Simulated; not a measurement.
# LiMgBr3 (model cell, started as cubic perovskite with Mg in the octahedra): a soft mode frozen in, part 2 of 3

Which phase does LiMgBr3 (model cell, started as cubic perovskite with Mg in the octahedra) fall into along its unstable mode, and how much energy does it gain?

DFT PBEsol, scalar-relativistic, plane waves, PAW; PAW set soft_1.

So far, highest frequency on the path or at a solved wavevector (cm⁻¹): step 2 (phonons on a q mesh) 308. Also lowest frequency on the path (cm⁻¹): step 2 -176.

The structure was built from a prototype and need not be the compound's stable phase.

## (6) Relaxing from the distorted cell

Starting from the lowest point found, all atoms and the cell are let go, so that strain and other modes of the same symmetry can join in.

The input, input.yaml:

```yaml
crystal:
  lattice:
    - [5.2123358958, 0.0, 0.0]
    - [0.0, 5.2123358958, 0.0]
    - [0.0, 0.0, 5.2123358958]
  atoms:
    - { symbol: Li, position: [0.0664596773, -0.0664596773, -0.0664596773] }
    - { symbol: Mg, position: [0.5010721328, 0.4989278672, 0.4989278672] }
    - { symbol: Br, position: [0.4969395002, 0.5030604998, -2.25772e-05] }
    - { symbol: Br, position: [0.4969395002, -2.25772e-05, 0.5030604998] }
    - { symbol: Br, position: [2.25772e-05, 0.5030604998, 0.5030604998] }
kpoints:
  mp_grid: { grid: [6, 6, 6] }
hamiltonian:
  xc: pbesol
  pseudopotentials: { kind: paw, paw: { folder: soft_1 }, xc_functional: pbe }
scf:
  occupations: { method: fixed }
output:
  forces: true
  stress: true
  eigenvalues: true
relax:
  adjacent_minimum: "off"
  f_tol: 0.002
  max_steps: 120
  cell: { stress_tol: 0.03 }
```

Run with:

```console
$ dft run input.yaml --threads 8 --pin off --max-ram 16384MiB --backend cpu --events-out ev --progress --plain --runs-dir out
```

Numbers of over 12 decimals in the logs are rounded to 6 here.

The program printed:

```text
[...]
Crystal: 5 atoms, lattice volume = 141.611 Å³
Basis set: ecut = 420 eV, 2777 PW (Γ), exchange–correlation on 72×72×72 points (8 copies of the dense FFT grid, shifted against one another)
Bands: 22, of which v1, the nominal top of the filled ones, is band 17 counted from 1 (16 counted from 0)
Symmetry: 6 space group operations
[...]
k-points: 32 of 216 (time reversal used)
[...]
SCF iter   1: F=—  HF=-10331.287846 eV  |F-HF|=—  |Δ(HF+E_count)|=         —  Δρ=3.53e-2  dr2=1.38e0  ethr=3.10e-3  ⟨swp⟩=4.5  Hψ=3172  notcnv=0  defer=87
[...]
SCF iter   8: F=-10330.841550 eV  HF=-10330.841550 eV  |F-HF|=1.91e-8  |Δ(HF+E_count)|=   4.01e-7  Δρ=1.73e-6  dr2=8.29e-9  ethr=2.94e-10  ⟨swp⟩=10.4  Hψ=3891  notcnv=0
SCF 1 converged in 8 iterations: F = -10330.841550 eV  dr2 = 8.29e-9
[...]
relax step   1: F+E_penalty+E_count = -10330.84155031 eV  Δ(F+E_penalty+E_count) = +0.000e0 eV  max|allowed force component| = 2.406e-1 eV/Å  Δτ_max = 0.0000 Å  P = +0.090 GPa  Ω = 141.611 Å³  (8 SCF iters, dr2 threshold 1.00e-7 eV, accepted)
Crystal: 5 atoms, lattice volume = 142.964 Å³
Basis set: ecut = 420 eV, 2801 PW (Γ), exchange–correlation on 72×72×72 points (8 copies of the dense FFT grid, shifted against one another)
[...]
iter 1 solved again at ethr=8.90e-5 eV; its pass at ethr=3.10e-3 eV (dr2=3.03e-2 eV) is discarded
[...]
SCF iter   5: F=-10330.969700 eV  HF=-10330.969700 eV  |F-HF|=1.65e-7  |Δ(HF+E_count)|=   7.36e-6  Δρ=1.30e-5  dr2=3.97e-7  ethr=1.47e-9  ⟨swp⟩=11.3  Hψ=4492  notcnv=0
SCF 2 converged in 5 iterations: F = -10330.969700 eV  dr2 = 3.97e-7
relax step   2: F+E_penalty+E_count = -10330.96969997 eV  Δ(F+E_penalty+E_count) = -1.281e-1 eV  max|allowed force component| = 2.969e-1 eV/Å  Δτ_max = 0.1917 Å  P = -0.026 GPa  Ω = 142.964 Å³  energy of the carried Pulay correction = -7.645e-5 eV  (5 SCF iters, dr2 threshold 5.00e-7 eV, accepted)
Crystal: 5 atoms, lattice volume = 144.283 Å³
Basis set: ecut = 420 eV, 2825 PW (Γ), exchange–correlation on 72×72×72 points (8 copies of the dense FFT grid, shifted against one another)
[...]
SCF iter   5: F=-10331.102347 eV  HF=-10331.102346 eV  |F-HF|=3.22e-7  |Δ(HF+E_count)|=   1.14e-5  Δρ=1.00e-5  dr2=1.91e-7  ethr=1.47e-9  ⟨swp⟩=11.4  Hψ=4474  notcnv=0
SCF 3 converged in 5 iterations: F = -10331.102347 eV  dr2 = 1.91e-7
relax step   3: F+E_penalty+E_count = -10331.10234658 eV  Δ(F+E_penalty+E_count) = -1.326e-1 eV  max|allowed force component| = 2.820e-1 eV/Å  Δτ_max = 0.1973 Å  P = -0.027 GPa  Ω = 144.283 Å³  energy of the carried Pulay correction = -1.502e-4 eV  (5 SCF iters, dr2 threshold 5.00e-7 eV, accepted)
[...]
relax step   4: F+E_penalty+E_count = -10331.21246944 eV  Δ(F+E_penalty+E_count) = -1.101e-1 eV  max|allowed force component| = 1.558e-1 eV/Å  Δτ_max = 0.1918 Å  P = +0.445 GPa  Ω = 144.582 Å³  energy of the carried Pulay correction = -1.669e-4 eV  (5 SCF iters, dr2 threshold 5.00e-7 eV, accepted)
[...]
relax step   5: F+E_penalty+E_count = -10331.24844240 eV  Δ(F+E_penalty+E_count) = -3.597e-2 eV  max|allowed force component| = 1.627e-1 eV/Å  Δτ_max = 0.1951 Å  P = +0.288 GPa  Ω = 148.678 Å³  energy of the carried Pulay correction = -3.913e-4 eV  (5 SCF iters, dr2 threshold 5.00e-7 eV, accepted)
[...]
relax step   6: F+E_penalty+E_count = -10331.24983448 eV  Δ(F+E_penalty+E_count) = -1.392e-3 eV  max|allowed force component| = 2.283e-2 eV/Å  Δτ_max = 0.0749 Å  P = -0.177 GPa  Ω = 151.323 Å³  energy of the carried Pulay correction = -5.330e-4 eV  (5 SCF iters, dr2 threshold 5.00e-7 eV, accepted)
[...]
relax step   7: F+E_penalty+E_count = -10331.26038294 eV  Δ(F+E_penalty+E_count) = -1.055e-2 eV  max|allowed force component| = 1.496e-2 eV/Å  Δτ_max = 0.0503 Å  P = +0.030 GPa  Ω = 150.115 Å³  energy of the carried Pulay correction = -4.686e-4 eV  (5 SCF iters, dr2 threshold 5.00e-7 eV, accepted)
[...]
relax step   8: F+E_penalty+E_count = -10331.26082049 eV  Δ(F+E_penalty+E_count) = -4.376e-4 eV  max|allowed force component| = 2.465e-3 eV/Å  Δτ_max = 0.0146 Å  P = -0.003 GPa  Ω = 149.979 Å³  energy of the carried Pulay correction = -4.614e-4 eV  (5 SCF iters, dr2 threshold 1.40e-8 eV, accepted)
[...]
relax step   9: F+E_penalty+E_count = -10331.26082966 eV  Δ(F+E_penalty+E_count) = -9.172e-6 eV  max|allowed force component| = 7.708e-5 eV/Å  Δτ_max = 0.0017 Å  P = +0.000 GPa  Ω = 150.002 Å³  energy of the carried Pulay correction = -4.626e-4 eV  (5 SCF iters, dr2 threshold 3.80e-10 eV, accepted)
[...]
SCF iter   8: F=-10331.261369 eV  HF=-10331.261369 eV  |F-HF|=3.64e-12  |Δ(HF+E_count)|=  7.09e-11  Δρ=1.48e-8  dr2=7.33e-13  ethr=1.00e-12  ⟨swp⟩=13.7  Hψ=4728  notcnv=0
SCF 10 converged in 8 iterations: F = -10331.261369 eV  dr2 = 7.33e-13
relax step  10: F+E_penalty+E_count = -10331.26136866 eV  Δ(F+E_penalty+E_count) = -5.390e-4 eV  max|allowed force component| = 9.426e-5 eV/Å  Δτ_max = 0.0000 Å  P = +0.003 GPa  Ω = 150.002 Å³  stress off target by 6.83e-3 GPa  SCF on the basis re-selected at this cell (its energy is not comparable with the rows above)  (8 SCF iters)
basis re-selected at this cell: Δ(F+E_penalty+E_count) = -5.390e-4 eV, ΔP = +0.002 GPa vs the last step (what re-selecting the basis moved, of the pressure what is left beyond the Pulay correction that the steps carried, after the strain that the cell walked since its last selection, with what the two solves' SCF thresholds leave and, on support functions, any second-order correction that the steps lacked; it is no m [...]
SCF converged after 8 iterations
Free energy (F): -10331.261369 eV
[...]
Internal energy: -10331.261369 eV  (E = F + TS)
E sigma→0 (E₀):  -10331.261369 eV
Fermi energy:    1.215086 eV
[...]
--- Forces (eV/Å), atoms counted from 1 ---
  atom   1  Li    -0.00002556     0.00002556     0.00002556
  atom   2  Mg     0.00004167    -0.00004167    -0.00004167
  atom   3  Br    -0.00005363     0.00005363    -0.00009504
  atom   4  Br    -0.00005363    -0.00009504     0.00005363
  atom   5  Br     0.00009504     0.00005363     0.00005363
  max |Σ_I F_I| component: 3.89e-6 eV/Å
--- Stress (GPa, compression-positive) ---
        0.002537      -0.002149      -0.002149
       -0.002149       0.002537       0.002149
       -0.002149       0.002149       0.002537
  P = ⅓ Tr σ = 0.0025 GPa (0.025 kbar)
--- Band table (eV; the first three rows and the last of 32) ---
  k-point 0: bands = [... 13 lower, 0.3552, 0.5433, 0.6306, 0.6306, 3.7095, 5.3213, 7.6776, 7.8042, ... 1 higher]
  k-point 1: bands = [... 13 lower, 0.1573, 0.4403, 0.4628, 0.5912, 4.1870, 5.5803, 7.6956, 8.0463, ... 1 higher]
  k-point 2: bands = [... 13 lower, -0.1382, 0.1749, 0.3646, 0.5717, 5.2132, 6.2219, 7.5570, 8.3626, ... 1 higher]
  k-point 31: bands = [... 13 lower, -0.0479, 0.9268, 0.9268, 1.2151, 6.1580, 6.6932, 6.9007, 6.9007, ... 1 higher]
--- Relaxed structure (9 steps of the walk, 9 accepted, 1 SCFs on fresh bases) ---
  F+E_penalty+E_count = -10331.26136866 eV   max|allowed force component| = 9.426e-5 eV/Å   (the final SCF, on the basis selected at the relaxed cell)
  cell:  # Å, volume = 150.0018 Å³
    - [5.314519, -0.080422, -0.080422]
    - [-0.080422, 5.314519, 0.080422]
    - [-0.080422, 0.080422, 5.314519]
  atoms:
    - { symbol: Li, position: [0.152973, -0.152973, -0.152973] }
    - { symbol: Mg, position: [0.490490, 0.509510, 0.509510] }
    - { symbol: Br, position: [0.467971, 0.532029, 0.017972] }
    - { symbol: Br, position: [0.467971, 0.017972, 0.532029] }
    - { symbol: Br, position: [-0.017972, 0.532029, 0.532029] }
```

Elapsed: 12 s, on 8 threads of Arm Neoverse V2, shared host; peak memory 0.53 GiB.

Relaxation path:

```
step  energy less that of the first step (eV)  largest force component (eV/Å)  pressure (GPa)  volume (Å³)
   1                                   0.0000                          0.2406            0.09       141.61
   2                                  -0.1282                          0.2969           -0.03       142.96
   3                                  -0.2608                          0.2820           -0.03       144.28
   4                                  -0.3709                          0.1558            0.45       144.58
   5                                  -0.4069                          0.1627            0.29       148.68
   6                                  -0.4083                          0.0228           -0.18       151.32
   7                                  -0.4188                          0.0150            0.03       150.11
   8                                  -0.4193                          0.0025            0.00       149.98
   9                                  -0.4193                          0.0001            0.00       150.00
 10*                                  -0.4198                          0.0001            0.00       150.00
```

Relaxation steps marked * repeat the geometry before them on a plane-wave basis chosen anew for their cell, so energy and pressure can jump there.

The run keeps the 6 symmetry operations that it works with, so distortions that break them were not tested.

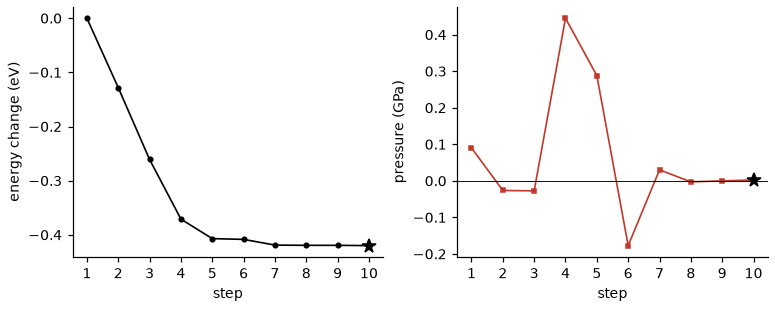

Energy and pressure along the relaxation. Stars mark steps on a basis chosen anew.

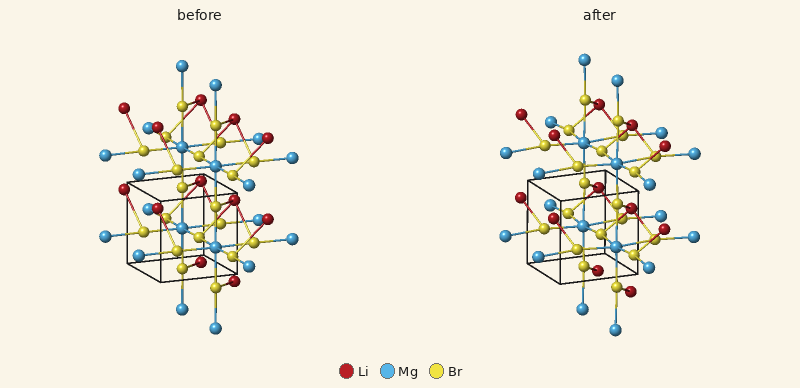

The structure before and after the relaxation, drawn at the same scale.

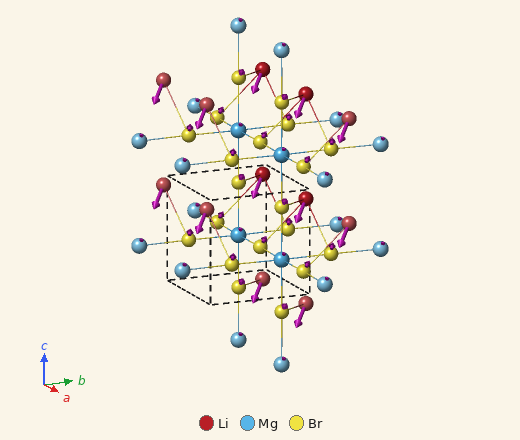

Displacements in the relaxation, exaggerated, measured against the changing cell; the longest in the cell stands for 0.82 Å. 2×1×2 cells are drawn. Some periodic images of atoms are drawn too.

```csv
"conventional cell, symmetrised",before,after,change
a (Å),7.371,7.402,+0.4 %
b (Å),7.371,7.402,+0.4 %
c (Å),9.028,9.484,+5.0 %
volume (Å³/atom),28.32,30.00,+5.9 %
```

The atoms that moved most (Å, as changes of fractional coordinates times the final cell):

| atom | dx | dy | dz | length |
| --- | --- | --- | --- | --- |
| Li1 | 0.474 | -0.474 | -0.474 | 0.820 |
| Br5 | -0.100 | 0.158 | 0.158 | 0.245 |
| Br3 | -0.158 | 0.158 | 0.100 | 0.245 |
| Br4 | -0.158 | 0.100 | 0.158 | 0.245 |
| Mg2 | -0.058 | 0.058 | 0.058 | 0.100 |

Final coordinates:

```xyz
5
Lattice="5.3145 -0.0804 -0.0804 -0.0804 5.3145 0.0804 -0.0804 0.0804 5.3145" Properties=species:S:1:pos:R:3 pbc="T T T"
Li    0.8376   -0.8376   -0.8376
Mg    2.5248    2.7093    2.7093
Br    2.4428    2.7913    0.1007
Br    2.4428    0.1007    2.7913
Br   -0.1811    2.8717    2.8717
```

Numbers from this step:

```
pressure          : 0.002537 GPa
gap on the k-mesh : 2.494 eV
volume per atom   : 30.00 Å³
```

The distorted start has space group R3m; the relaxation ends in R3m.

## (7) The new phase in its own primitive cell

The relaxed structure is symmetrised, reduced to its primitive cell and relaxed tightly, as its phonons need.

input.yaml, the sections that differ from step 6:

```yaml
crystal:
  lattice:
    - [3.7010655587, 2.1368111966, 3.1612021307]
    - [-3.7010655587, 2.1368111966, 3.1612021307]
    - [0.0, -4.2736223932, 3.1612021307]
  atoms:
    - { symbol: Li, position: [0.1529731594, 0.1529731594, 0.1529731594] }
    - { symbol: Mg, position: [0.4904897109, 0.4904897109, 0.4904897109] }
    - { symbol: Br, position: [0.4679710102, 0.9820284969, 0.4679710102] }
    - { symbol: Br, position: [0.9820284969, 0.4679710102, 0.4679710102] }
    - { symbol: Br, position: [0.4679710102, 0.4679710102, 0.9820284969] }
relax:
  adjacent_minimum: "off"
  f_tol: 0.001
  max_steps: 60
  cell: { stress_tol: 0.01 }
# kpoints, hamiltonian, scf, output: as in step 6
```

The program printed:

```text
[...]
Crystal: 5 atoms, lattice volume = 150.002 Å³
Basis set: ecut = 420 eV, 2939 PW (Γ), exchange–correlation on 72×72×72 points (8 copies of the dense FFT grid, shifted against one another)
Bands: 22, of which v1, the nominal top of the filled ones, is band 17 counted from 1 (16 counted from 0)
Symmetry: 6 space group operations
[...]
k-points: 32 of 216 (time reversal used)
[...]
cell:  # Å, volume = 150.0018 Å³
    - [3.701066, 2.136811, 3.1612021307]
    - [-3.701066, 2.136811, 3.1612021307]
    - [0.0, -4.273622, 3.1612021307]
  atoms:
    - { symbol: Li, position: [0.1529731594, 0.1529731594, 0.1529731594] }
    - { symbol: Mg, position: [0.490490, 0.490490, 0.490490] }
    - { symbol: Br, position: [0.4679710102, 0.982028, 0.4679710102] }
    - { symbol: Br, position: [0.982028, 0.4679710102, 0.4679710102] }
    - { symbol: Br, position: [0.4679710102, 0.4679710102, 0.982028] }
[key lines of the parts left out:]
SCF converged after 8 iterations
Free energy (F): -10331.261369 eV
Fermi energy:    1.215087 eV
P = ⅓ Tr σ = 0.0025 GPa (0.025 kbar)
```

Wall time 3 s (8 threads); peak memory 0.51 GiB.

Little changed from the start: no atom moved by 0.005 Å and no cell edge by 0.1 %.

Numbers from this step:

```yaml
direct_gap_on_mesh: 3.079 eV
```

The largest force component left is 0.12 meV/Å and the pressure is 0.003 GPa, within the tolerances set. The cell now holds 30.00 Å³/atom.

(Part 2 of 3 ends here.)

[Logs are printed without paths, hosts, clocks, repeated set-up lines and the standing remarks that a program may print on its own settings, such as how far it seeks lower states.]

[Hosts, paths, dates, database ids (printed as entryN), source tags and the programs' standing remarks are cut or masked in the printed files.]
